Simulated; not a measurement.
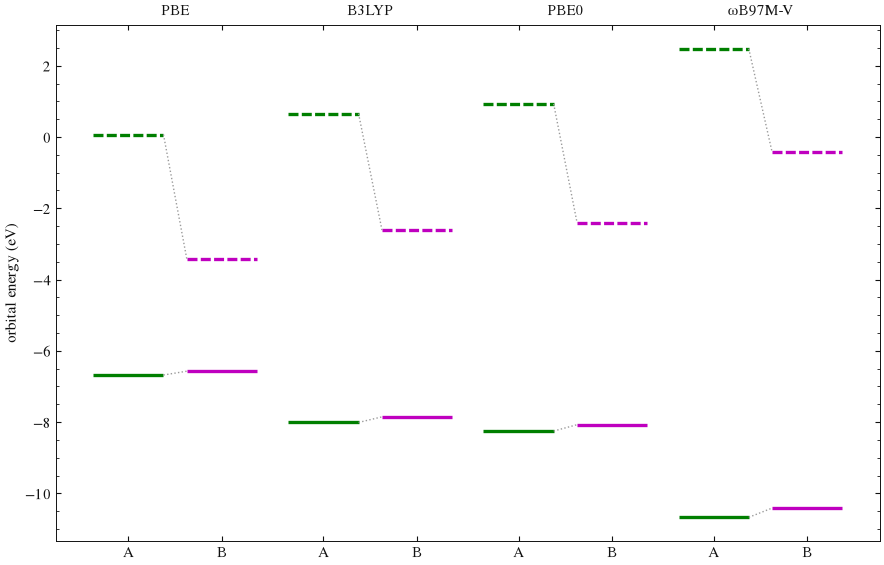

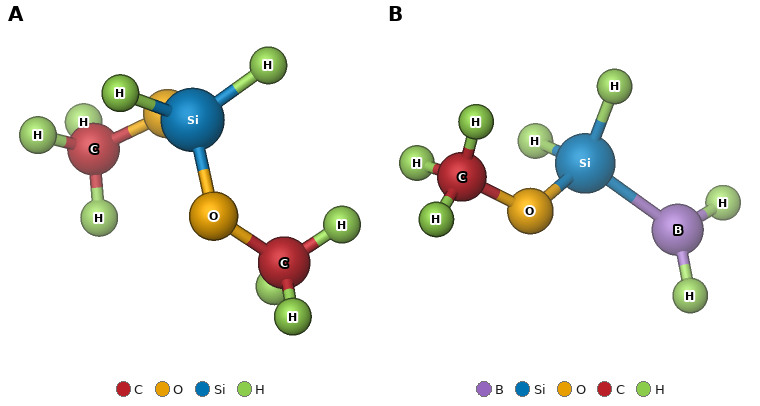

One change: A, C₂H₈O₂Si (SMILES CO[SiH2]OC), becomes B, CH₇BOSi (SMILES B[SiH2]OC). CH₃O (bound through O) on Si is replaced by BH₂. HOMO (solid) and LUMO (dashed) computed in def2-TZVPP at PBE0-D4/def2-TZVP geometries, both minima by their frequencies, gas phase. Empty levels above zero depend strongly on the basis.

What does the change do to HOMO and LUMO?

Answer. PBE: the HOMO rises by 0.11 eV, the LUMO falls by 3.50 eV, and the separation goes from 6.75 to 3.14 eV. B3LYP: the HOMO rises by 0.16 eV, the LUMO falls by 3.26 eV, and the separation goes from 8.66 to 5.24 eV. PBE0: the HOMO rises by 0.18 eV, the LUMO falls by 3.33 eV, and the separation goes from 9.18 to 5.66 eV. ωB97M-V: the HOMO rises by 0.26 eV, the LUMO falls by 2.91 eV, and the separation goes from 13.15 to 9.98 eV.

Do the functionals agree on the effect?

Answer. They agree on the direction for both levels; the HOMO shift lies between 0.11 and 0.26 eV and the LUMO shift between −3.50 and −2.91 eV, while the separations themselves differ by up to 6.8 eV between functionals.

Known limits of this run: one conformer of each flexible molecule.
